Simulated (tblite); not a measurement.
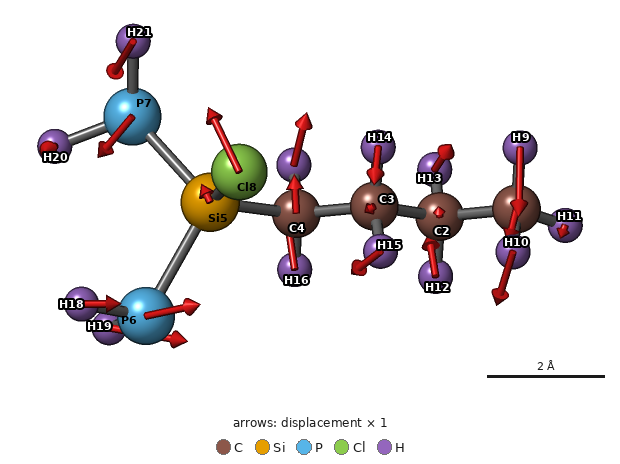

This is a relaxation of C4H13ClP2Si. The starting structure is drawn; red arrows show the displacements, at their true length. The two geometries are superimposed by the best rigid fit.

A ball-and-stick model, seen face on.

Method: GFN2-xTB geometry optimisation, gas phase in tblite. 

Q: What did the optimiser do to the structure, and how much energy did it gain?

A: An H atom moves most after the best rigid fit: 1.58 Å. Largest moves by element: H 1.58 Å, Cl 1.33 Å, P 1.18 Å, C 0.69 Å, Si 0.37 Å. Among the contacts that change: P–Si 2.188 → 2.278 Å, H–P 1.468 → 1.386 Å, H–P 1.442 → 1.385 Å, C–Si 1.862 → 1.915 Å. Bond angles that change, for instance: H–P–H 113.5° → 92.3°, Si–P–H 113.2° → 94.1°, H–P–H 105.7° → 92.2°. Among other motions, groups turn about C–Si by about 70°. Over 205 geometry steps the energy falls by 148.9 kJ/mol.

Timing: the GFN2-xTB geometry optimisation behind this (21 atoms in its input) took 2.6 s on one thread of Arm Neoverse V1, with a peak memory of 0.18 GiB. The host was shared with other jobs.
